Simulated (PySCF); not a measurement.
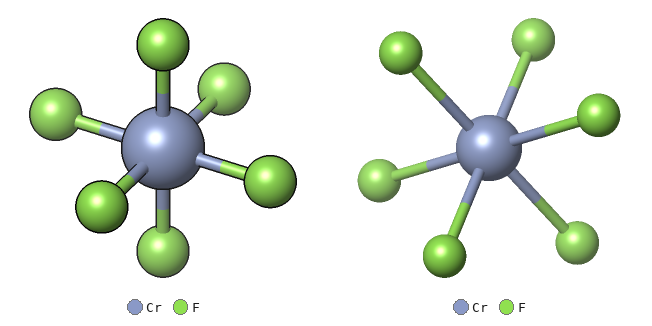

Both panels show the same species.

The species is neutral and a spin singlet.

Identify the structure.

The molecule is CrF6. The point group is Oh. Coordination: 1 Cr octahedral.

More results for the same structure follow; atom numbers are the same in all pictures, views and colours differ. The computed structure is the end point of a PBE0/def2-SVP optimisation.

**Shape**

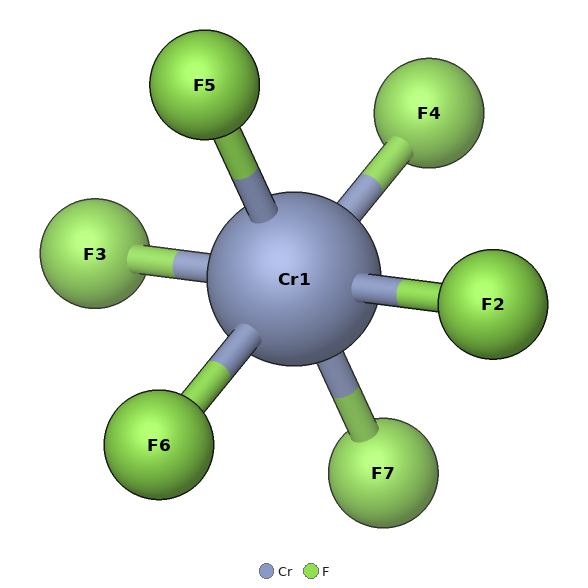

Which atoms are bonded, and how long are the bonds?

```csv
bond,length (Å)
Cr1–F2,1.701
Cr1–F3,1.701
Cr1–F4,1.701
Cr1–F5,1.701
Cr1–F6,1.701
Cr1–F7,1.701
```

**Charges**

The questions are on Mulliken charges. Level of theory: RKS-based PBE0, Cr def2-SVP, F def2-SVP; non-relativistic; density fitting (PySCF 2.14.0).

Give the Mulliken charges atom by atom.

```csv
atom,value (e)
Cr1,1.32
F2,−0.22
F3,−0.22
F4,−0.22
F5,−0.22
F6,−0.22
F7,−0.22
```

**Thermal motion**

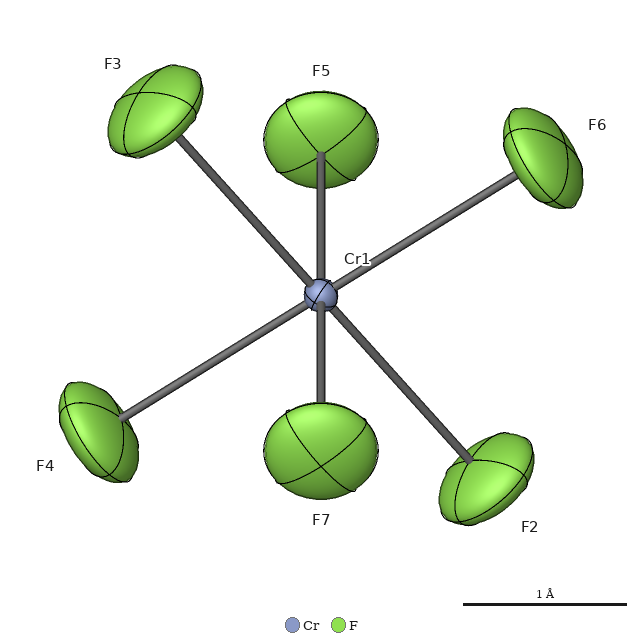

Displacement ellipsoids at the 50 % level, enlarged 3 times, from the internal vibrations of the free molecule (harmonic, no overall translation or rotation; no half-axis is drawn under 0.075 Å). Vibrations computed with RKS-based PBE0, Cr def2-SVP, F def2-SVP; non-relativistic; density fitting (PySCF 2.14.0). Temperature: 200 K.

List U_eq and the three principal root-mean-square amplitudes for each kind of atom.

```json
{"atom": "Cr1", "U_eq (Å²)": "0.00053", "rms amplitudes (Å)": "0.023, 0.023, 0.023"}
{"atom": "F2, F3, F4, F5…", "U_eq (Å²)": "0.0042", "rms amplitudes (Å)": "0.037, 0.075, 0.075"}
```

**Electronic properties**

Method: RKS-based PBE0, Cr def2-SVP, F def2-SVP; non-relativistic; density fitting (PySCF 2.14.0).

Predict the main results.

- HOMO energy (Kohn–Sham orbital): −12.55 eV
- LUMO energy (Kohn–Sham orbital): −8.16 eV
- HOMO–LUMO gap: 4.39 eV
- mean static polarisability: 40.5 bohr³
- ideal-gas entropy at 298 K (rigid rotor, harmonic): 338.0 J/(mol K)
- harmonic zero-point energy: 39.6 kJ/mol

Mulliken values depend strongly on the basis set and can even reverse the polarity of a bond. The search tried a few shapes and spins; others may lie lower.

Time and hardware: the PySCF run behind this (7 atoms in its input) took 21 s on 4 threads (processor not recorded).
